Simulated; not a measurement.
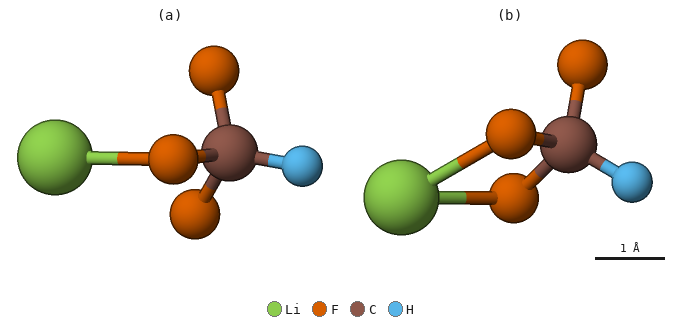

The structure of CHF3Li (charge +1) (coarse preliminary run) before (left) and after (right) a relaxation, at one scale.

A ball-and-stick model, seen at a tilt.

All numbers below come from RKS PBE-D4/def2-SVP.

The input:
```yaml
crystal:
  periodic: [false, false, false]
  atoms:
    - {symbol: Li, position_ang: [0.439500, 0.083800, -1.999100]}
    - {symbol: F, position_ang: [-0.830000, 0.308100, -0.625300]}
    - {symbol: C, position_ang: [-0.122700, -0.021700, 0.492100]}
    - {symbol: F, position_ang: [0.486600, -1.150900, 0.151600]}
    - {symbol: F, position_ang: [0.795500, 0.908100, 0.601500]}
    - {symbol: H, position_ang: [-0.768800, -0.127500, 1.379200]}
basis:
  gaussian: {orbitals: def2-SVP}
total_charge: 1
hamiltonian: {xc: pbe, dispersion: d4}
relax: {f_tol: 0.03, max_steps: 250}
```

Launched with:
```bash
dft run in.yaml --threads 4 --pin off --events-out ev --progress --plain --max-ram 9574MiB
```

> Summarise the run.

After 8 geometry steps the energy has fallen by 4.57 kcal/mol. The largest force component goes from 1.2 to 0.0082 eV/Å. The largest move after the best rigid fit is that of Li1, 0.59 Å. By element the largest moves are Li 0.59 Å, F 0.43 Å, H 0.28 Å, C 0.12 Å. Among the contacts that change: Li1–F5 2.751 → 3.374 Å, Li1–F4 2.480 → 1.998 Å, Li1–F2 1.884 → 2.001 Å, C3–F4 1.328 → 1.393 Å. New bonds form, among them: Li1–F4 (2.48 → 2.00 Å). Among the angles between lasting bonds that change: Li1–F2–C3 102.7° → 96.6°, F2–C3–F5 105.1° → 109.4°, F4–C3–H6 113.2° → 110.6°. Among other motions, torsion angles change about F2–C3 by about 45°.

The run behind this (6 atoms in its input) took 5.5 s on 4 threads of Arm Neoverse V2. The host was shared with other jobs. The program was a development build.
